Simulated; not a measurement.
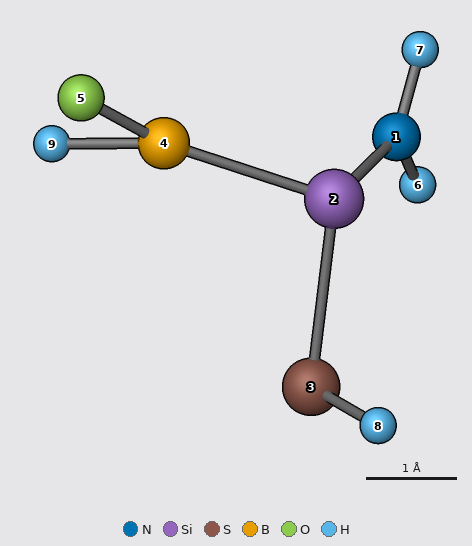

**Figure 1.** The input geometry (ball-and-stick view, seen at a tilt; atoms are numbered from 1 in the order of the input).

# BSiNH4SO: molecular dynamics (part 1 of 3)

- system: BSiNH4SO
- method: UKS PBE0-D4/def2-SVP

It belongs to a series of runs on one base structure; here: dynamics from the highest image of the converged band. Figures and captions count atoms from 1; the log counts them from 0 in places.

Output
```
Engine: dft, x86_64-unknown-linux-gnu
Functional definition: PBE0
  parameter a = 0.25
  parameter kappa = 0.804
  parameter beta = 0.06672455060314922
  exchange = (1 - a)*pbe_x(kappa = kappa, mu = beta*pi^2/3) + a*exact_x
  correlation = pbe_c(beta = beta)
1030 factors; integrals over basis functions are off by at most 3.3e-4 eV
mean field evaluation 1: about -22959.6826 eV, gradient 4.8e1 eV
mean field evaluation 2: about -22924.9846 eV, gradient 9.7e1 eV
mean field evaluation 4: about -22968.5741 eV, gradient 1.2e1 eV
mean field evaluation 8: about -22969.2963 eV, gradient 4.2e-1 eV
mean field evaluation 16: about -22969.3234 eV, gradient 7.7e-5 eV
mean field evaluation 32: about -22968.1252 eV, gradient 4.6e0 eV
mean field -22969.35630866 eV, -844.1082751543 hartree, gradient 1.5e-5 eV, S^2 0.300950; 3 other end points of the search recorded, 0 dependent functions left out
the calculation of the forces begins
reference -22969.35633564 eV, -844.1082761458 hartree; 27, 27 occupied and 71, 71 virtual orbitals, 1030 factors
md step     0: t =     0.00 fs  T =   300.0 K  F+E_penalty+E_count = -22969.54781010 eV  E_kin = 0.271446 eV  conserved = -22969.27636411 eV  (88 SCF iters)
these checks for a lower state are left out or cut short: starts, cluster_reference, orbital_swaps, neighbouring_geometries, increment
1030 factors; integrals over basis functions are off by at most 3.2e-4 eV
mean field -22969.34489714 eV, -844.1078557889 hartree, gradient 1.4e-5 eV, S^2 0.283429; 0 other end points of the search recorded, 0 dependent functions left out
the calculation of the forces begins
reference -22969.34492402 eV, -844.1078567766 hartree; 27, 27 occupied and 71, 71 virtual orbitals, 1030 factors
md step     1: t =     0.50 fs  T =   287.4 K  F+E_penalty+E_count = -22969.53622834 eV  E_kin = 0.260042 eV  conserved = -22969.27618670 eV  (48 SCF iters, 3 dispersion substeps)
[... from here on the SCF iterations and repeated set-up lines of each step are left out, up to the last step ...]
md step     2: t =     1.00 fs  T =   255.2 K  F+E_penalty+E_count = -22969.50631513 eV  E_kin = 0.230884 eV  conserved = -22969.27543122 eV  (48 SCF iters, 3 dispersion substeps)
md step     3: t =     1.50 fs  T =   216.3 K  F+E_penalty+E_count = -22969.47011491 eV  E_kin = 0.195692 eV  conserved = -22969.27442253 eV  (48 SCF iters, 3 dispersion substeps)
md step     4: t =     2.00 fs  T =   187.3 K  F+E_penalty+E_count = -22969.44323614 eV  E_kin = 0.169506 eV  conserved = -22969.27372964 eV  (68 SCF iters, 3 dispersion substeps)
md step     5: t =     2.50 fs  T =   179.6 K  F+E_penalty+E_count = -22969.43630510 eV  E_kin = 0.162543 eV  conserved = -22969.27376225 eV  (70 SCF iters, 3 dispersion substeps)
md step     6: t =     3.00 fs  T =   192.9 K  F+E_penalty+E_count = -22969.44892463 eV  E_kin = 0.174496 eV  conserved = -22969.27442904 eV  (70 SCF iters, 3 dispersion substeps)
md step     7: t =     3.50 fs  T =   216.3 K  F+E_penalty+E_count = -22969.47096806 eV  E_kin = 0.195725 eV  conserved = -22969.27524256 eV  (48 SCF iters, 3 dispersion substeps)
md step     8: t =     4.00 fs  T =   236.5 K  F+E_penalty+E_count = -22969.48976067 eV  E_kin = 0.214026 eV  conserved = -22969.27573436 eV  (46 SCF iters, 3 dispersion substeps)
md step     9: t =     4.50 fs  T =   244.8 K  F+E_penalty+E_count = -22969.49723301 eV  E_kin = 0.221496 eV  conserved = -22969.27573660 eV  (48 SCF iters, 3 dispersion substeps)
md step    10: t =     5.00 fs  T =   240.3 K  F+E_penalty+E_count = -22969.49277997 eV  E_kin = 0.217422 eV  conserved = -22969.27535773 eV  (50 SCF iters, 3 dispersion substeps)
md step    11: t =     5.50 fs  T =   228.8 K  F+E_penalty+E_count = -22969.48188075 eV  E_kin = 0.207065 eV  conserved = -22969.27481529 eV  (70 SCF iters, 3 dispersion substeps)
md step    12: t =     6.00 fs  T =   219.4 K  F+E_penalty+E_count = -22969.47283680 eV  E_kin = 0.198533 eV  conserved = -22969.27430379 eV  (98 SCF iters, 3 dispersion substeps)
md step    13: t =     6.50 fs  T =   220.7 K  F+E_penalty+E_count = -22969.47367772 eV  E_kin = 0.199730 eV  conserved = -22969.27394730 eV  (115 SCF iters, 3 dispersion substeps)
md step    14: t =     7.00 fs  T =   239.0 K  F+E_penalty+E_count = -22969.49009551 eV  E_kin = 0.216292 eV  conserved = -22969.27380325 eV  (111 SCF iters, 3 dispersion substeps)
md step    15: t =     7.50 fs  T =   276.9 K  F+E_penalty+E_count = -22969.52444735 eV  E_kin = 0.250505 eV  conserved = -22969.27394231 eV  (142 SCF iters, 3 dispersion substeps)
md step    16: t =     8.00 fs  T =   332.3 K  F+E_penalty+E_count = -22969.57491445 eV  E_kin = 0.300682 eV  conserved = -22969.27423235 eV  (75 SCF iters, 3 dispersion substeps)
md step    17: t =     8.50 fs  T =   400.3 K  F+E_penalty+E_count = -22969.63676725 eV  E_kin = 0.362176 eV  conserved = -22969.27459119 eV  (54 SCF iters, 3 dispersion substeps)
md step    18: t =     9.00 fs  T =   475.1 K  F+E_penalty+E_count = -22969.70468962 eV  E_kin = 0.429844 eV  conserved = -22969.27484515 eV  (55 SCF iters, 3 dispersion substeps)
md step    19: t =     9.50 fs  T =   553.1 K  F+E_penalty+E_count = -22969.77531301 eV  E_kin = 0.500481 eV  conserved = -22969.27483247 eV  (54 SCF iters, 3 dispersion substeps)
md step    20: t =    10.00 fs  T =   635.8 K  F+E_penalty+E_count = -22969.84984567 eV  E_kin = 0.575287 eV  conserved = -22969.27455905 eV  (51 SCF iters, 3 dispersion substeps)
md step    21: t =    10.50 fs  T =   729.0 K  F+E_penalty+E_count = -22969.93396504 eV  E_kin = 0.659614 eV  conserved = -22969.27435112 eV  (52 SCF iters, 3 dispersion substeps)
md step    22: t =    11.00 fs  T =   837.8 K  F+E_penalty+E_count = -22970.03280786 eV  E_kin = 0.758048 eV  conserved = -22969.27476022 eV  (51 SCF iters, 3 dispersion substeps)
md step    23: t =    11.50 fs  T =   958.0 K  F+E_penalty+E_count = -22970.14283745 eV  E_kin = 0.866805 eV  conserved = -22969.27603234 eV  (51 SCF iters, 3 dispersion substeps)
md step    24: t =    12.00 fs  T =  1073.1 K  F+E_penalty+E_count = -22970.24840632 eV  E_kin = 0.970934 eV  conserved = -22969.27747255 eV  (50 SCF iters, 3 dispersion substeps)
md step    25: t =    12.50 fs  T =  1164.8 K  F+E_penalty+E_count = -22970.33154929 eV  E_kin = 1.053894 eV  conserved = -22969.27765536 eV  (52 SCF iters, 3 dispersion substeps)
md step    26: t =    13.00 fs  T =  1232.1 K  F+E_penalty+E_count = -22970.39093566 eV  E_kin = 1.114812 eV  conserved = -22969.27612322 eV  (73 SCF iters, 3 dispersion substeps)
md step    27: t =    13.50 fs  T =  1295.1 K  F+E_penalty+E_count = -22970.44664185 eV  E_kin = 1.171792 eV  conserved = -22969.27485008 eV  (54 SCF iters, 3 dispersion substeps)
md step    28: t =    14.00 fs  T =  1368.0 K  F+E_penalty+E_count = -22970.51390264 eV  E_kin = 1.237818 eV  conserved = -22969.27608447 eV  (56 SCF iters, 3 dispersion substeps)
md step    29: t =    14.50 fs  T =  1432.9 K  F+E_penalty+E_count = -22970.57535392 eV  E_kin = 1.296512 eV  conserved = -22969.27884228 eV  (50 SCF iters, 3 dispersion substeps)
md step    30: t =    15.00 fs  T =  1452.2 K  F+E_penalty+E_count = -22970.59437565 eV  E_kin = 1.314020 eV  conserved = -22969.28035550 eV  (54 SCF iters, 3 dispersion substeps)
md step    31: t =    15.50 fs  T =  1405.5 K  F+E_penalty+E_count = -22970.55144124 eV  E_kin = 1.271763 eV  conserved = -22969.27967874 eV  (56 SCF iters, 3 dispersion substeps)
md step    32: t =    16.00 fs  T =  1304.0 K  F+E_penalty+E_count = -22970.45771322 eV  E_kin = 1.179884 eV  conserved = -22969.27782920 eV  (55 SCF iters, 3 dispersion substeps)
md step    33: t =    16.50 fs  T =  1177.7 K  F+E_penalty+E_count = -22970.34163532 eV  E_kin = 1.065586 eV  conserved = -22969.27604923 eV  (57 SCF iters, 3 dispersion substeps)
md step    34: t =    17.00 fs  T =  1056.6 K  F+E_penalty+E_count = -22970.23101954 eV  E_kin = 0.956077 eV  conserved = -22969.27494298 eV  (56 SCF iters, 3 dispersion substeps)
md step    35: t =    17.50 fs  T =   960.6 K  F+E_penalty+E_count = -22970.14370025 eV  E_kin = 0.869165 eV  conserved = -22969.27453489 eV  (58 SCF iters, 3 dispersion substeps)
md step    36: t =    18.00 fs  T =   897.7 K  F+E_penalty+E_count = -22970.08681501 eV  E_kin = 0.812262 eV  conserved = -22969.27455347 eV  (58 SCF iters, 3 dispersion substeps)
md step    37: t =    18.50 fs  T =   868.8 K  F+E_penalty+E_count = -22970.06075299 eV  E_kin = 0.786086 eV  conserved = -22969.27466746 eV  (55 SCF iters, 3 dispersion substeps)
md step    38: t =    19.00 fs  T =   872.4 K  F+E_penalty+E_count = -22970.06406570 eV  E_kin = 0.789367 eV  conserved = -22969.27469869 eV  (54 SCF iters, 3 dispersion substeps)
md step    39: t =    19.50 fs  T =   907.5 K  F+E_penalty+E_count = -22970.09596225 eV  E_kin = 0.821134 eV  conserved = -22969.27482870 eV  (58 SCF iters, 3 dispersion substeps)
md step    40: t =    20.00 fs  T =   970.1 K  F+E_penalty+E_count = -22970.15342923 eV  E_kin = 0.877803 eV  conserved = -22969.27562655 eV  (43 SCF iters, 3 dispersion substeps)
md step    41: t =    20.50 fs  T =  1044.9 K  F+E_penalty+E_count = -22970.22304865 eV  E_kin = 0.945451 eV  conserved = -22969.27759726 eV  (47 SCF iters, 3 dispersion substeps)
md step    42: t =    21.00 fs  T =  1099.2 K  F+E_penalty+E_count = -22970.27473993 eV  E_kin = 0.994550 eV  conserved = -22969.28019024 eV  (43 SCF iters, 3 dispersion substeps)
md step    43: t =    21.50 fs  T =  1094.8 K  F+E_penalty+E_count = -22970.27164155 eV  E_kin = 0.990552 eV  conserved = -22969.28108971 eV  (41 SCF iters, 3 dispersion substeps)
md step    44: t =    22.00 fs  T =  1023.7 K  F+E_penalty+E_count = -22970.20406347 eV  E_kin = 0.926270 eV  conserved = -22969.27779323 eV  (41 SCF iters, 3 dispersion substeps)
md step    45: t =    22.50 fs  T =   938.5 K  F+E_penalty+E_count = -22970.12133925 eV  E_kin = 0.849140 eV  conserved = -22969.27219879 eV  (41 SCF iters, 3 dispersion substeps)
md step    46: t =    23.00 fs  T =   917.2 K  F+E_penalty+E_count = -22970.10086011 eV  E_kin = 0.829908 eV  conserved = -22969.27095249 eV  (41 SCF iters, 3 dispersion substeps)
md step    47: t =    23.50 fs  T =   976.5 K  F+E_penalty+E_count = -22970.15926613 eV  E_kin = 0.883515 eV  conserved = -22969.27575146 eV  (40 SCF iters, 3 dispersion substeps)
md step    48: t =    24.00 fs  T =  1049.7 K  F+E_penalty+E_count = -22970.23034256 eV  E_kin = 0.949828 eV  conserved = -22969.28051451 eV  (40 SCF iters, 3 dispersion substeps)
md step    49: t =    24.50 fs  T =  1064.7 K  F+E_penalty+E_count = -22970.24453239 eV  E_kin = 0.963355 eV  conserved = -22969.28117697 eV  (39 SCF iters, 3 dispersion substeps)
md step    50: t =    25.00 fs  T =  1005.2 K  F+E_penalty+E_count = -22970.18848192 eV  E_kin = 0.909541 eV  conserved = -22969.27894127 eV  (39 SCF iters, 3 dispersion substeps)
md step    51: t =    25.50 fs  T =   902.9 K  F+E_penalty+E_count = -22970.09318415 eV  E_kin = 0.816952 eV  conserved = -22969.27623202 eV  (38 SCF iters, 3 dispersion substeps)
md step    52: t =    26.00 fs  T =   801.4 K  F+E_penalty+E_count = -22969.99950527 eV  E_kin = 0.725163 eV  conserved = -22969.27434234 eV  (39 SCF iters, 3 dispersion substeps)
md step    53: t =    26.50 fs  T =   733.6 K  F+E_penalty+E_count = -22969.93733787 eV  E_kin = 0.663803 eV  conserved = -22969.27353487 eV  (39 SCF iters, 3 dispersion substeps)
md step    54: t =    27.00 fs  T =   714.6 K  F+E_penalty+E_count = -22969.92020611 eV  E_kin = 0.646596 eV  conserved = -22969.27360992 eV  (41 SCF iters, 3 dispersion substeps)
md step    55: t =    27.50 fs  T =   744.2 K  F+E_penalty+E_count = -22969.94763895 eV  E_kin = 0.673381 eV  conserved = -22969.27425838 eV  (39 SCF iters, 3 dispersion substeps)
md step    56: t =    28.00 fs  T =   811.7 K  F+E_penalty+E_count = -22970.00967105 eV  E_kin = 0.734397 eV  conserved = -22969.27527363 eV  (38 SCF iters, 3 dispersion substeps)
md step    57: t =    28.50 fs  T =   899.0 K  F+E_penalty+E_count = -22970.09007103 eV  E_kin = 0.813420 eV  conserved = -22969.27665133 eV  (38 SCF iters, 3 dispersion substeps)
md step    58: t =    29.00 fs  T =   982.0 K  F+E_penalty+E_count = -22970.16696924 eV  E_kin = 0.888576 eV  conserved = -22969.27839354 eV  (58 SCF iters, 3 dispersion substeps)
md step    59: t =    29.50 fs  T =  1032.6 K  F+E_penalty+E_count = -22970.21411152 eV  E_kin = 0.934282 eV  conserved = -22969.27982940 eV  (38 SCF iters, 3 dispersion substeps)
md step    60: t =    30.00 fs  T =  1031.4 K  F+E_penalty+E_count = -22970.21230561 eV  E_kin = 0.933244 eV  conserved = -22969.27906197 eV  (39 SCF iters, 3 dispersion substeps)
md step    61: t =    30.50 fs  T =   996.2 K  F+E_penalty+E_count = -22970.17616553 eV  E_kin = 0.901382 eV  conserved = -22969.27478313 eV  (39 SCF iters, 3 dispersion substeps)
md step    62: t =    31.00 fs  T =   991.5 K  F+E_penalty+E_count = -22970.16752636 eV  E_kin = 0.897093 eV  conserved = -22969.27043345 eV  (39 SCF iters, 3 dispersion substeps)
md step    63: t =    31.50 fs  T =  1075.1 K  F+E_penalty+E_count = -22970.24468730 eV  E_kin = 0.972762 eV  conserved = -22969.27192517 eV  (38 SCF iters, 3 dispersion substeps)
md step    64: t =    32.00 fs  T =  1224.5 K  F+E_penalty+E_count = -22970.38598327 eV  E_kin = 1.107994 eV  conserved = -22969.27798931 eV  (37 SCF iters, 3 dispersion substeps)
md step    65: t =    32.50 fs  T =  1353.7 K  F+E_penalty+E_count = -22970.50686959 eV  E_kin = 1.224855 eV  conserved = -22969.28201486 eV  (39 SCF iters, 3 dispersion substeps)
md step    66: t =    33.00 fs  T =  1399.3 K  F+E_penalty+E_count = -22970.54776455 eV  E_kin = 1.266112 eV  conserved = -22969.28165260 eV  (39 SCF iters, 3 dispersion substeps)
md step    67: t =    33.50 fs  T =  1361.4 K  F+E_penalty+E_count = -22970.51084344 eV  E_kin = 1.231835 eV  conserved = -22969.27900849 eV  (39 SCF iters, 3 dispersion substeps)
md step    68: t =    34.00 fs  T =  1279.4 K  F+E_penalty+E_count = -22970.43395860 eV  E_kin = 1.157584 eV  conserved = -22969.27637415 eV  (39 SCF iters, 3 dispersion substeps)
md step    69: t =    34.50 fs  T =  1196.3 K  F+E_penalty+E_count = -22970.35717344 eV  E_kin = 1.082476 eV  conserved = -22969.27469712 eV  (40 SCF iters, 3 dispersion substeps)
md step    70: t =    35.00 fs  T =  1141.8 K  F+E_penalty+E_count = -22970.30711524 eV  E_kin = 1.033096 eV  conserved = -22969.27401946 eV  (40 SCF iters, 3 dispersion substeps)
md step    71: t =    35.50 fs  T =  1128.5 K  F+E_penalty+E_count = -22970.29515868 eV  E_kin = 1.021085 eV  conserved = -22969.27407390 eV  (45 SCF iters, 3 dispersion substeps)
md step    72: t =    36.00 fs  T =  1156.5 K  F+E_penalty+E_count = -22970.32102041 eV  E_kin = 1.046457 eV  conserved = -22969.27456379 eV  (44 SCF iters, 3 dispersion substeps)
md step    73: t =    36.50 fs  T =  1218.0 K  F+E_penalty+E_count = -22970.37729759 eV  E_kin = 1.102061 eV  conserved = -22969.27523649 eV  (56 SCF iters, 3 dispersion substeps)
md step    74: t =    37.00 fs  T =  1301.5 K  F+E_penalty+E_count = -22970.45349993 eV  E_kin = 1.177586 eV  conserved = -22969.27591387 eV  (57 SCF iters, 3 dispersion substeps)
md step    75: t =    37.50 fs  T =  1395.1 K  F+E_penalty+E_count = -22970.53885141 eV  E_kin = 1.262287 eV  conserved = -22969.27656480 eV  (57 SCF iters, 3 dispersion substeps)
md step    76: t =    38.00 fs  T =  1486.9 K  F+E_penalty+E_count = -22970.62274956 eV  E_kin = 1.345395 eV  conserved = -22969.27735468 eV  (54 SCF iters, 3 dispersion substeps)
md step    77: t =    38.50 fs  T =  1562.6 K  F+E_penalty+E_count = -22970.69235730 eV  E_kin = 1.413888 eV  conserved = -22969.27846951 eV  (54 SCF iters, 3 dispersion substeps)
md step    78: t =    39.00 fs  T =  1603.2 K  F+E_penalty+E_count = -22970.73023133 eV  E_kin = 1.450629 eV  conserved = -22969.27960188 eV  (53 SCF iters, 3 dispersion substeps)
md step    79: t =    39.50 fs  T =  1591.1 K  F+E_penalty+E_count = -22970.71929036 eV  E_kin = 1.439680 eV  conserved = -22969.27961001 eV  (52 SCF iters, 3 dispersion substeps)
md step    80: t =    40.00 fs  T =  1526.7 K  F+E_penalty+E_count = -22970.65887390 eV  E_kin = 1.381372 eV  conserved = -22969.27750218 eV  (53 SCF iters, 3 dispersion substeps)
md step    81: t =    40.50 fs  T =  1439.7 K  F+E_penalty+E_count = -22970.57724230 eV  E_kin = 1.302712 eV  conserved = -22969.27453065 eV  (55 SCF iters, 3 dispersion substeps)
md step    82: t =    41.00 fs  T =  1370.5 K  F+E_penalty+E_count = -22970.51377474 eV  E_kin = 1.240025 eV  conserved = -22969.27374929 eV  (55 SCF iters, 3 dispersion substeps)
md step    83: t =    41.50 fs  T =  1329.8 K  F+E_penalty+E_count = -22970.47906102 eV  E_kin = 1.203235 eV  conserved = -22969.27582602 eV  (55 SCF iters, 3 dispersion substeps)
md step    84: t =    42.00 fs  T =  1290.5 K  F+E_penalty+E_count = -22970.44571438 eV  E_kin = 1.167656 eV  conserved = -22969.27805861 eV  (67 SCF iters, 3 dispersion substeps)
md step    85: t =    42.50 fs  T =  1220.7 K  F+E_penalty+E_count = -22970.38284049 eV  E_kin = 1.104489 eV  conserved = -22969.27835127 eV  (56 SCF iters, 3 dispersion substeps)
md step    86: t =    43.00 fs  T =  1114.4 K  F+E_penalty+E_count = -22970.28533960 eV  E_kin = 1.008321 eV  conserved = -22969.27701888 eV  (56 SCF iters, 3 dispersion substeps)
md step    87: t =    43.50 fs  T =   990.6 K  F+E_penalty+E_count = -22970.17162015 eV  E_kin = 0.896320 eV  conserved = -22969.27529978 eV  (55 SCF iters, 3 dispersion substeps)
md step    88: t =    44.00 fs  T =   876.0 K  F+E_penalty+E_count = -22970.06669334 eV  E_kin = 0.792650 eV  conserved = -22969.27404306 eV  (55 SCF iters, 3 dispersion substeps)
md step    89: t =    44.50 fs  T =   791.1 K  F+E_penalty+E_count = -22969.98934985 eV  E_kin = 0.715831 eV  conserved = -22969.27351858 eV  (56 SCF iters, 3 dispersion substeps)
md step    90: t =    45.00 fs  T =   744.8 K  F+E_penalty+E_count = -22969.94754561 eV  E_kin = 0.673901 eV  conserved = -22969.27364470 eV  (55 SCF iters, 3 dispersion substeps)
md step    91: t =    45.50 fs  T =   735.1 K  F+E_penalty+E_count = -22969.93930939 eV  E_kin = 0.665128 eV  conserved = -22969.27418126 eV  (56 SCF iters, 3 dispersion substeps)
md step    92: t =    46.00 fs  T =   753.2 K  F+E_penalty+E_count = -22969.95633227 eV  E_kin = 0.681493 eV  conserved = -22969.27483950 eV  (57 SCF iters, 3 dispersion substeps)
md step    93: t =    46.50 fs  T =   788.0 K  F+E_penalty+E_count = -22969.98841605 eV  E_kin = 0.713034 eV  conserved = -22969.27538204 eV  (45 SCF iters, 3 dispersion substeps)
md step    94: t =    47.00 fs  T =   830.4 K  F+E_penalty+E_count = -22970.02711990 eV  E_kin = 0.751370 eV  conserved = -22969.27575020 eV  (56 SCF iters, 3 dispersion substeps)
md step    95: t =    47.50 fs  T =   873.8 K  F+E_penalty+E_count = -22970.06672849 eV  E_kin = 0.790598 eV  conserved = -22969.27613050 eV  (57 SCF iters, 3 dispersion substeps)
md step    96: t =    48.00 fs  T =   911.8 K  F+E_penalty+E_count = -22970.10176389 eV  E_kin = 0.824975 eV  conserved = -22969.27678847 eV  (58 SCF iters, 3 dispersion substeps)
md step    97: t =    48.50 fs  T =   935.1 K  F+E_penalty+E_count = -22970.12371291 eV  E_kin = 0.846086 eV  conserved = -22969.27762738 eV  (58 SCF iters, 3 dispersion substeps)
md step    98: t =    49.00 fs  T =   934.2 K  F+E_penalty+E_count = -22970.12317753 eV  E_kin = 0.845312 eV  conserved = -22969.27786559 eV  (56 SCF iters, 3 dispersion substeps)
md step    99: t =    49.50 fs  T =   911.3 K  F+E_penalty+E_count = -22970.10115374 eV  E_kin = 0.824584 eV  conserved = -22969.27656970 eV  (55 SCF iters, 3 dispersion substeps)
md step   100: t =    50.00 fs  T =   891.1 K  F+E_penalty+E_count = -22970.08049974 eV  E_kin = 0.806280 eV  conserved = -22969.27421986 eV  (56 SCF iters, 3 dispersion substeps)
md step   101: t =    50.50 fs  T =   909.7 K  F+E_penalty+E_count = -22970.09638743 eV  E_kin = 0.823152 eV  conserved = -22969.27323522 eV  (55 SCF iters, 3 dispersion substeps)
```

Cost: the PBE0-D4/def2-SVP dynamics run behind this (9 atoms in its input) took 10 min (wall time) on 2 threads of AMD EPYC 9R14 (Zen 4), with a peak memory of 0.32 GiB. The command was `dft run input.yaml --threads 2 --pin off --max-ram 3072MiB --backend cpu --events-out ev --progress --plain --runs-dir out`. The host was shared, so the time is rough. The program was a development build.
